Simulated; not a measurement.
## Run report: HfH$_{6}$O$_{4}$, molecular dynamics (part 1 of 5)

System: HfH$_{6}$O$_{4}$.
Method: RKS BLYP/def2-SVP.

It belongs to a series of runs on one base structure; here: dynamics from the highest image of the converged band. Figures and captions count atoms from 1; the log counts them from 0 in places.

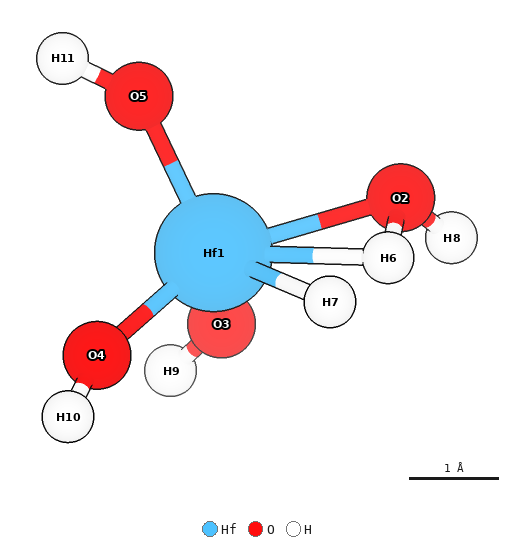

The structure as given in the input (ball-and-stick view, seen at a tilt; atoms are numbered from 1 in the order of the input). Sticks mark near contacts. Bond lengths as drawn: Hf–O 1.96 to 2.21 Å, H–Hf 2.09 to 2.15 Å and H–O 0.97 to 1.22 Å.

## Input file
```yaml
crystal:
  periodic: [false, false, false]
  atoms:
    - { symbol: Hf, position_ang: [-0.001903, 0.215029, -0.047667] }
    - { symbol: O, position_ang: [1.463864, -1.423762, 0.193665] }
    - { symbol: O, position_ang: [-0.801887, -0.719528, -1.592667] }
    - { symbol: O, position_ang: [-1.562187, 1.151599, 0.669362] }
    - { symbol: O, position_ang: [1.226601, 1.674508, -0.497583] }
    - { symbol: H, position_ang: [0.855388, -1.27007, 1.241528] }
    - { symbol: H, position_ang: [0.165476, -0.696684, 1.82298] }
    - { symbol: H, position_ang: [1.265055, -2.294582, -0.206479] }
    - { symbol: H, position_ang: [-1.562239, -0.60058, -2.185411] }
    - { symbol: H, position_ang: [-2.290635, 1.335928, 1.279562] }
    - { symbol: H, position_ang: [1.242467, 2.628141, -0.67749] }
basis:
  gaussian: { orbitals: def2-SVP }
hamiltonian:
  xc: blyp
md:
  timestep: 0.5
  n_steps: 200
  ensemble: nve
  temperature: 100.0
  initial_velocities: maxwell_boltzmann
  seed: 4909
```

Machine: 2 threads of Arm Neoverse V1, 24 GiB of memory available, shared host.

Command:
```bash
dft run input.yaml --threads 2 --pin off --max-ram 3072MiB --backend cpu --events-out ev --progress --plain --runs-dir out
```

## The program's output
```
Engine: dft, aarch64-unknown-linux-gnu
Functional definition: BLYP
  parameter beta = 0.0042
  parameter a = 0.04918
  parameter b = 0.132
  parameter c = 0.2533
  parameter d = 0.349
  exchange = b88_x(beta = beta)
  correlation = lyp_c(a = a, b = b, c = c, d = d)
1234 factors; their error is unknown
mean field evaluation 1: about -9564.9309 eV, gradient 1.2e2 eV
mean field evaluation 2: about -9308.1531 eV, gradient 3.3e2 eV
mean field evaluation 4: about -9586.6631 eV, gradient 3.8e1 eV
mean field evaluation 8: about -9589.3620 eV, gradient 6.1e-1 eV
mean field evaluation 16: about -9589.2919 eV, gradient 2.3e-3 eV
mean field -9589.29192738 eV, -352.3999784756 hartree, gradient 1.9e-5 eV, S^2 0.000000; 0 other end points of the search recorded, 0 dependent functions left out
the calculation of the forces begins
reference -9589.29238286 eV, -352.3999952141 hartree; 25, 25 occupied and 93, 93 virtual orbitals, 1234 factors
md step     0: t =     0.00 fs  T =   100.0 K  F+E_penalty+E_count = -9589.29192738 eV  E_kin = 0.116334 eV  conserved = -9589.17559338 eV  (32 SCF iters)
these checks for a lower state are left out or cut short: starts, cluster_reference, orbital_swaps, neighbouring_geometries, increment
1234 factors; their error is unknown
mean field -9589.28866779 eV, -352.3998586878 hartree, gradient 2.3e-5 eV, S^2 0.000000; 0 other end points of the search recorded, 0 dependent functions left out
the calculation of the forces begins
reference -9589.28912293 eV, -352.3998754141 hartree; 25, 25 occupied and 93, 93 virtual orbitals, 1234 factors
md step     1: t =     0.50 fs  T =    97.3 K  F+E_penalty+E_count = -9589.28866779 eV  E_kin = 0.113150 eV  conserved = -9589.17551730 eV  (32 SCF iters)
[... from here on the SCF iterations and repeated set-up lines of each step are left out, up to the last step ...]
md step     2: t =     1.00 fs  T =    90.2 K  F+E_penalty+E_count = -9589.28021902 eV  E_kin = 0.104928 eV  conserved = -9589.17529102 eV  (32 SCF iters)
md step     3: t =     1.50 fs  T =    81.7 K  F+E_penalty+E_count = -9589.27010963 eV  E_kin = 0.095088 eV  conserved = -9589.17502168 eV  (31 SCF iters)
md step     4: t =     2.00 fs  T =    75.3 K  F+E_penalty+E_count = -9589.26248568 eV  E_kin = 0.087629 eV  conserved = -9589.17485642 eV  (31 SCF iters)
md step     5: t =     2.50 fs  T =    73.1 K  F+E_penalty+E_count = -9589.25988217 eV  E_kin = 0.084994 eV  conserved = -9589.17488787 eV  (32 SCF iters)
md step     6: t =     3.00 fs  T =    74.6 K  F+E_penalty+E_count = -9589.26183442 eV  E_kin = 0.086746 eV  conserved = -9589.17508802 eV  (32 SCF iters)
md step     7: t =     3.50 fs  T =    77.3 K  F+E_penalty+E_count = -9589.26530064 eV  E_kin = 0.089972 eV  conserved = -9589.17532859 eV  (32 SCF iters)
md step     8: t =     4.00 fs  T =    78.3 K  F+E_penalty+E_count = -9589.26658400 eV  E_kin = 0.091111 eV  conserved = -9589.17547267 eV  (33 SCF iters)
md step     9: t =     4.50 fs  T =    75.6 K  F+E_penalty+E_count = -9589.26342516 eV  E_kin = 0.087971 eV  conserved = -9589.17545432 eV  (33 SCF iters)
md step    10: t =     5.00 fs  T =    69.4 K  F+E_penalty+E_count = -9589.25605162 eV  E_kin = 0.080754 eV  conserved = -9589.17529789 eV  (33 SCF iters)
md step    11: t =     5.50 fs  T =    61.7 K  F+E_penalty+E_count = -9589.24684995 eV  E_kin = 0.071765 eV  conserved = -9589.17508544 eV  (33 SCF iters)
md step    12: t =     6.00 fs  T =    55.2 K  F+E_penalty+E_count = -9589.23911759 eV  E_kin = 0.064208 eV  conserved = -9589.17490929 eV  (33 SCF iters)
md step    13: t =     6.50 fs  T =    52.2 K  F+E_penalty+E_count = -9589.23561038 eV  E_kin = 0.060772 eV  conserved = -9589.17483813 eV  (33 SCF iters)
md step    14: t =     7.00 fs  T =    53.8 K  F+E_penalty+E_count = -9589.23744523 eV  E_kin = 0.062546 eV  conserved = -9589.17489895 eV  (33 SCF iters)
md step    15: t =     7.50 fs  T =    59.0 K  F+E_penalty+E_count = -9589.24365926 eV  E_kin = 0.068586 eV  conserved = -9589.17507317 eV  (33 SCF iters)
md step    16: t =     8.00 fs  T =    65.5 K  F+E_penalty+E_count = -9589.25150802 eV  E_kin = 0.076207 eV  conserved = -9589.17530116 eV  (33 SCF iters)
md step    17: t =     8.50 fs  T =    70.4 K  F+E_penalty+E_count = -9589.25742780 eV  E_kin = 0.081933 eV  conserved = -9589.17549518 eV  (33 SCF iters)
md step    18: t =     9.00 fs  T =    71.2 K  F+E_penalty+E_count = -9589.25842498 eV  E_kin = 0.082857 eV  conserved = -9589.17556778 eV  (33 SCF iters)
md step    19: t =     9.50 fs  T =    67.0 K  F+E_penalty+E_count = -9589.25343481 eV  E_kin = 0.077964 eV  conserved = -9589.17547088 eV  (33 SCF iters)
md step    20: t =    10.00 fs  T =    59.1 K  F+E_penalty+E_count = -9589.24401953 eV  E_kin = 0.068783 eV  conserved = -9589.17523606 eV  (33 SCF iters)
md step    21: t =    10.50 fs  T =    50.6 K  F+E_penalty+E_count = -9589.23383388 eV  E_kin = 0.058855 eV  conserved = -9589.17497850 eV  (33 SCF iters)
md step    22: t =    11.00 fs  T =    44.7 K  F+E_penalty+E_count = -9589.22683838 eV  E_kin = 0.051997 eV  conserved = -9589.17484183 eV  (33 SCF iters)
md step    23: t =    11.50 fs  T =    43.2 K  F+E_penalty+E_count = -9589.22512132 eV  E_kin = 0.050216 eV  conserved = -9589.17490517 eV  (33 SCF iters)
md step    24: t =    12.00 fs  T =    45.2 K  F+E_penalty+E_count = -9589.22771475 eV  E_kin = 0.052591 eV  conserved = -9589.17512398 eV  (32 SCF iters)
md step    25: t =    12.50 fs  T =    48.0 K  F+E_penalty+E_count = -9589.23125999 eV  E_kin = 0.055897 eV  conserved = -9589.17536252 eV  (32 SCF iters)
md step    26: t =    13.00 fs  T =    48.6 K  F+E_penalty+E_count = -9589.23205564 eV  E_kin = 0.056568 eV  conserved = -9589.17548730 eV  (34 SCF iters)
md step    27: t =    13.50 fs  T =    45.3 K  F+E_penalty+E_count = -9589.22810274 eV  E_kin = 0.052659 eV  conserved = -9589.17544369 eV  (34 SCF iters)
md step    28: t =    14.00 fs  T =    38.4 K  F+E_penalty+E_count = -9589.21998654 eV  E_kin = 0.044719 eV  conserved = -9589.17526764 eV  (33 SCF iters)
md step    29: t =    14.50 fs  T =    30.4 K  F+E_penalty+E_count = -9589.21037504 eV  E_kin = 0.035328 eV  conserved = -9589.17504693 eV  (33 SCF iters)
md step    30: t =    15.00 fs  T =    23.9 K  F+E_penalty+E_count = -9589.20267851 eV  E_kin = 0.027805 eV  conserved = -9589.17487336 eV  (33 SCF iters)
md step    31: t =    15.50 fs  T =    21.3 K  F+E_penalty+E_count = -9589.19960429 eV  E_kin = 0.024794 eV  conserved = -9589.17481031 eV  (33 SCF iters)
md step    32: t =    16.00 fs  T =    23.4 K  F+E_penalty+E_count = -9589.20214188 eV  E_kin = 0.027264 eV  conserved = -9589.17487764 eV  (33 SCF iters)
md step    33: t =    16.50 fs  T =    29.4 K  F+E_penalty+E_count = -9589.20923542 eV  E_kin = 0.034185 eV  conserved = -9589.17505062 eV  (34 SCF iters)
md step    34: t =    17.00 fs  T =    36.9 K  F+E_penalty+E_count = -9589.21818147 eV  E_kin = 0.042915 eV  conserved = -9589.17526613 eV  (35 SCF iters)
md step    35: t =    17.50 fs  T =    43.2 K  F+E_penalty+E_count = -9589.22563976 eV  E_kin = 0.050201 eV  conserved = -9589.17543894 eV  (33 SCF iters)
md step    36: t =    18.00 fs  T =    46.0 K  F+E_penalty+E_count = -9589.22898211 eV  E_kin = 0.053493 eV  conserved = -9589.17548958 eV  (34 SCF iters)
md step    37: t =    18.50 fs  T =    44.8 K  F+E_penalty+E_count = -9589.22751704 eV  E_kin = 0.052134 eV  conserved = -9589.17538290 eV  (35 SCF iters)
md step    38: t =    19.00 fs  T =    41.1 K  F+E_penalty+E_count = -9589.22298992 eV  E_kin = 0.047829 eV  conserved = -9589.17516114 eV  (35 SCF iters)
md step    39: t =    19.50 fs  T =    37.8 K  F+E_penalty+E_count = -9589.21888211 eV  E_kin = 0.043941 eV  conserved = -9589.17494068 eV  (34 SCF iters)
md step    40: t =    20.00 fs  T =    37.6 K  F+E_penalty+E_count = -9589.21859991 eV  E_kin = 0.043745 eV  conserved = -9589.17485450 eV  (35 SCF iters)
md step    41: t =    20.50 fs  T =    41.7 K  F+E_penalty+E_count = -9589.22346326 eV  E_kin = 0.048501 eV  conserved = -9589.17496266 eV  (34 SCF iters)
md step    42: t =    21.00 fs  T =    48.7 K  F+E_penalty+E_count = -9589.23181276 eV  E_kin = 0.056608 eV  conserved = -9589.17520463 eV  (34 SCF iters)
md step    43: t =    21.50 fs  T =    55.4 K  F+E_penalty+E_count = -9589.23992296 eV  E_kin = 0.064483 eV  conserved = -9589.17544042 eV  (34 SCF iters)
md step    44: t =    22.00 fs  T =    58.9 K  F+E_penalty+E_count = -9589.24411718 eV  E_kin = 0.068572 eV  conserved = -9589.17554552 eV  (33 SCF iters)
md step    45: t =    22.50 fs  T =    57.8 K  F+E_penalty+E_count = -9589.24268459 eV  E_kin = 0.067205 eV  conserved = -9589.17547976 eV  (33 SCF iters)
md step    46: t =    23.00 fs  T =    52.7 K  F+E_penalty+E_count = -9589.23654658 eV  E_kin = 0.061257 eV  conserved = -9589.17529001 eV  (33 SCF iters)
md step    47: t =    23.50 fs  T =    46.0 K  F+E_penalty+E_count = -9589.22858167 eV  E_kin = 0.053513 eV  conserved = -9589.17506849 eV  (34 SCF iters)
md step    48: t =    24.00 fs  T =    40.7 K  F+E_penalty+E_count = -9589.22221691 eV  E_kin = 0.047313 eV  conserved = -9589.17490393 eV  (34 SCF iters)
md step    49: t =    24.50 fs  T =    38.8 K  F+E_penalty+E_count = -9589.22002512 eV  E_kin = 0.045173 eV  conserved = -9589.17485256 eV  (33 SCF iters)
md step    50: t =    25.00 fs  T =    41.2 K  F+E_penalty+E_count = -9589.22282190 eV  E_kin = 0.047896 eV  conserved = -9589.17492580 eV  (33 SCF iters)
md step    51: t =    25.50 fs  T =    46.7 K  F+E_penalty+E_count = -9589.22947305 eV  E_kin = 0.054381 eV  conserved = -9589.17509164 eV  (33 SCF iters)
md step    52: t =    26.00 fs  T =    53.4 K  F+E_penalty+E_count = -9589.23740404 eV  E_kin = 0.062120 eV  conserved = -9589.17528397 eV  (33 SCF iters)
md step    53: t =    26.50 fs  T =    58.7 K  F+E_penalty+E_count = -9589.24365282 eV  E_kin = 0.068232 eV  conserved = -9589.17542130 eV  (33 SCF iters)
md step    54: t =    27.00 fs  T =    60.8 K  F+E_penalty+E_count = -9589.24615389 eV  E_kin = 0.070719 eV  conserved = -9589.17543521 eV  (33 SCF iters)
md step    55: t =    27.50 fs  T =    59.7 K  F+E_penalty+E_count = -9589.24478574 eV  E_kin = 0.069480 eV  conserved = -9589.17530566 eV  (33 SCF iters)
md step    56: t =    28.00 fs  T =    57.2 K  F+E_penalty+E_count = -9589.24163654 eV  E_kin = 0.066550 eV  conserved = -9589.17508627 eV  (33 SCF iters)
md step    57: t =    28.50 fs  T =    56.1 K  F+E_penalty+E_count = -9589.24013205 eV  E_kin = 0.065239 eV  conserved = -9589.17489317 eV  (33 SCF iters)
md step    58: t =    29.00 fs  T =    58.8 K  F+E_penalty+E_count = -9589.24324125 eV  E_kin = 0.068397 eV  conserved = -9589.17484421 eV  (33 SCF iters)
md step    59: t =    29.50 fs  T =    65.9 K  F+E_penalty+E_count = -9589.25169989 eV  E_kin = 0.076721 eV  conserved = -9589.17497861 eV  (33 SCF iters)
md step    60: t =    30.00 fs  T =    75.8 K  F+E_penalty+E_count = -9589.26343514 eV  E_kin = 0.088212 eV  conserved = -9589.17522306 eV  (32 SCF iters)
md step    61: t =    30.50 fs  T =    85.3 K  F+E_penalty+E_count = -9589.27466906 eV  E_kin = 0.099227 eV  conserved = -9589.17544185 eV  (34 SCF iters)
md step    62: t =    31.00 fs  T =    91.5 K  F+E_penalty+E_count = -9589.28197437 eV  E_kin = 0.106448 eV  conserved = -9589.17552627 eV  (34 SCF iters)
md step    63: t =    31.50 fs  T =    93.3 K  F+E_penalty+E_count = -9589.28395394 eV  E_kin = 0.108502 eV  conserved = -9589.17545211 eV  (34 SCF iters)
md step    64: t =    32.00 fs  T =    91.4 K  F+E_penalty+E_count = -9589.28166100 eV  E_kin = 0.106387 eV  conserved = -9589.17527390 eV  (33 SCF iters)
md step    65: t =    32.50 fs  T =    88.3 K  F+E_penalty+E_count = -9589.27780101 eV  E_kin = 0.102720 eV  conserved = -9589.17508063 eV  (33 SCF iters)
md step    66: t =    33.00 fs  T =    86.3 K  F+E_penalty+E_count = -9589.27535945 eV  E_kin = 0.100407 eV  conserved = -9589.17495213 eV  (34 SCF iters)
md step    67: t =    33.50 fs  T =    87.2 K  F+E_penalty+E_count = -9589.27634435 eV  E_kin = 0.101412 eV  conserved = -9589.17493211 eV  (34 SCF iters)
md step    68: t =    34.00 fs  T =    91.2 K  F+E_penalty+E_count = -9589.28107765 eV  E_kin = 0.106057 eV  conserved = -9589.17502095 eV  (33 SCF iters)
md step    69: t =    34.50 fs  T =    97.1 K  F+E_penalty+E_count = -9589.28817566 eV  E_kin = 0.112995 eV  conserved = -9589.17518045 eV  (33 SCF iters)
md step    70: t =    35.00 fs  T =   103.0 K  F+E_penalty+E_count = -9589.29515300 eV  E_kin = 0.119806 eV  conserved = -9589.17534652 eV  (33 SCF iters)
md step    71: t =    35.50 fs  T =   106.6 K  F+E_penalty+E_count = -9589.29944282 eV  E_kin = 0.123995 eV  conserved = -9589.17544813 eV  (33 SCF iters)
md step    72: t =    36.00 fs  T =   106.7 K  F+E_penalty+E_count = -9589.29951035 eV  E_kin = 0.124077 eV  conserved = -9589.17543345 eV  (33 SCF iters)
md step    73: t =    36.50 fs  T =   103.5 K  F+E_penalty+E_count = -9589.29564463 eV  E_kin = 0.120348 eV  conserved = -9589.17529687 eV  (34 SCF iters)
md step    74: t =    37.00 fs  T =    98.8 K  F+E_penalty+E_count = -9589.29001632 eV  E_kin = 0.114923 eV  conserved = -9589.17509288 eV  (33 SCF iters)
md step    75: t =    37.50 fs  T =    95.3 K  F+E_penalty+E_count = -9589.28580080 eV  E_kin = 0.110878 eV  conserved = -9589.17492234 eV  (34 SCF iters)
md step    76: t =    38.00 fs  T =    95.2 K  F+E_penalty+E_count = -9589.28562083 eV  E_kin = 0.110740 eV  conserved = -9589.17488106 eV  (34 SCF iters)
md step    77: t =    38.50 fs  T =    98.9 K  F+E_penalty+E_count = -9589.29010045 eV  E_kin = 0.115104 eV  conserved = -9589.17499621 eV  (34 SCF iters)
md step    78: t =    39.00 fs  T =   105.1 K  F+E_penalty+E_count = -9589.29746745 eV  E_kin = 0.122266 eV  conserved = -9589.17520194 eV  (34 SCF iters)
md step    79: t =    39.50 fs  T =   111.0 K  F+E_penalty+E_count = -9589.30455320 eV  E_kin = 0.129172 eV  conserved = -9589.17538133 eV  (33 SCF iters)
md step    80: t =    40.00 fs  T =   114.4 K  F+E_penalty+E_count = -9589.30856531 eV  E_kin = 0.133123 eV  conserved = -9589.17544217 eV  (32 SCF iters)
md step    81: t =    40.50 fs  T =   114.4 K  F+E_penalty+E_count = -9589.30850533 eV  E_kin = 0.133139 eV  conserved = -9589.17536673 eV  (32 SCF iters)
md step    82: t =    41.00 fs  T =   112.0 K  F+E_penalty+E_count = -9589.30547730 eV  E_kin = 0.130271 eV  conserved = -9589.17520593 eV  (34 SCF iters)
md step    83: t =    41.50 fs  T =   109.1 K  F+E_penalty+E_count = -9589.30193535 eV  E_kin = 0.126896 eV  conserved = -9589.17503982 eV  (33 SCF iters)
md step    84: t =    42.00 fs  T =   107.9 K  F+E_penalty+E_count = -9589.30045221 eV  E_kin = 0.125515 eV  conserved = -9589.17493734 eV  (34 SCF iters)
md step    85: t =    42.50 fs  T =   109.8 K  F+E_penalty+E_count = -9589.30263524 eV  E_kin = 0.127703 eV  conserved = -9589.17493235 eV  (34 SCF iters)
md step    86: t =    43.00 fs  T =   114.8 K  F+E_penalty+E_count = -9589.30857418 eV  E_kin = 0.133554 eV  conserved = -9589.17502004 eV  (32 SCF iters)
md step    87: t =    43.50 fs  T =   121.8 K  F+E_penalty+E_count = -9589.31691055 eV  E_kin = 0.141748 eV  conserved = -9589.17516219 eV  (33 SCF iters)
md step    88: t =    44.00 fs  T =   129.0 K  F+E_penalty+E_count = -9589.32542749 eV  E_kin = 0.150123 eV  conserved = -9589.17530432 eV  (32 SCF iters)
md step    89: t =    44.50 fs  T =   134.5 K  F+E_penalty+E_count = -9589.33191849 eV  E_kin = 0.156527 eV  conserved = -9589.17539195 eV  (32 SCF iters)
md step    90: t =    45.00 fs  T =   137.2 K  F+E_penalty+E_count = -9589.33505009 eV  E_kin = 0.159661 eV  conserved = -9589.17538867 eV  (33 SCF iters)
md step    91: t =    45.50 fs  T =   137.2 K  F+E_penalty+E_count = -9589.33492445 eV  E_kin = 0.159633 eV  conserved = -9589.17529124 eV  (32 SCF iters)
md step    92: t =    46.00 fs  T =   135.8 K  F+E_penalty+E_count = -9589.33310590 eV  E_kin = 0.157968 eV  conserved = -9589.17513780 eV  (33 SCF iters)
md step    93: t =    46.50 fs  T =   135.0 K  F+E_penalty+E_count = -9589.33200447 eV  E_kin = 0.157005 eV  conserved = -9589.17499974 eV  (32 SCF iters)
md step    94: t =    47.00 fs  T =   136.5 K  F+E_penalty+E_count = -9589.33375725 eV  E_kin = 0.158805 eV  conserved = -9589.17495220 eV  (32 SCF iters)
md step    95: t =    47.50 fs  T =   141.0 K  F+E_penalty+E_count = -9589.33908549 eV  E_kin = 0.164058 eV  conserved = -9589.17502775 eV  (33 SCF iters)
md step    96: t =    48.00 fs  T =   147.5 K  F+E_penalty+E_count = -9589.34681703 eV  E_kin = 0.171630 eV  conserved = -9589.17518751 eV  (33 SCF iters)
md step    97: t =    48.50 fs  T =   154.0 K  F+E_penalty+E_count = -9589.35448655 eV  E_kin = 0.179145 eV  conserved = -9589.17534125 eV  (33 SCF iters)
md step    98: t =    49.00 fs  T =   158.4 K  F+E_penalty+E_count = -9589.35969952 eV  E_kin = 0.184293 eV  conserved = -9589.17540701 eV  (32 SCF iters)
md step    99: t =    49.50 fs  T =   159.9 K  F+E_penalty+E_count = -9589.36138192 eV  E_kin = 0.186022 eV  conserved = -9589.17536019 eV  (32 SCF iters)
md step   100: t =    50.00 fs  T =   159.0 K  F+E_penalty+E_count = -9589.36018129 eV  E_kin = 0.184944 eV  conserved = -9589.17523754 eV  (33 SCF iters)
md step   101: t =    50.50 fs  T =   157.2 K  F+E_penalty+E_count = -9589.35793482 eV  E_kin = 0.182830 eV  conserved = -9589.17510527 eV  (32 SCF iters)
md step   102: t =    51.00 fs  T =   156.1 K  F+E_penalty+E_count = -9589.35666397 eV  E_kin = 0.181643 eV  conserved = -9589.17502130 eV  (31 SCF iters)
md step   103: t =    51.50 fs  T =   157.0 K  F+E_penalty+E_count = -9589.35766767 eV  E_kin = 0.182654 eV  conserved = -9589.17501363 eV  (33 SCF iters)
md step   104: t =    52.00 fs  T =   159.9 K  F+E_penalty+E_count = -9589.36107159 eV  E_kin = 0.185996 eV  conserved = -9589.17507600 eV  (32 SCF iters)
md step   105: t =    52.50 fs  T =   164.0 K  F+E_penalty+E_count = -9589.36590978 eV  E_kin = 0.190732 eV  conserved = -9589.17517778 eV  (32 SCF iters)
md step   106: t =    53.00 fs  T =   167.9 K  F+E_penalty+E_count = -9589.37059846 eV  E_kin = 0.195319 eV  conserved = -9589.17527900 eV  (33 SCF iters)
md step   107: t =    53.50 fs  T =   170.4 K  F+E_penalty+E_count = -9589.37356712 eV  E_kin = 0.198222 eV  conserved = -9589.17534474 eV  (32 SCF iters)
md step   108: t =    54.00 fs  T =   170.6 K  F+E_penalty+E_count = -9589.37381855 eV  E_kin = 0.198465 eV  conserved = -9589.17535334 eV  (33 SCF iters)
md step   109: t =    54.50 fs  T =   168.5 K  F+E_penalty+E_count = -9589.37127268 eV  E_kin = 0.195972 eV  conserved = -9589.17530038 eV  (33 SCF iters)
md step   110: t =    55.00 fs  T =   164.7 K  F+E_penalty+E_count = -9589.36682655 eV  E_kin = 0.191626 eV  conserved = -9589.17520079 eV  (33 SCF iters)
md step   111: t =    55.50 fs  T =   160.7 K  F+E_penalty+E_count = -9589.36209142 eV  E_kin = 0.186999 eV  conserved = -9589.17509193 eV  (34 SCF iters)
```

The BLYP/def2-SVP dynamics run behind this (11 atoms in its input) took 9.4 min on 2 threads of Arm Neoverse V1. The machine was shared, and the program was a development build.
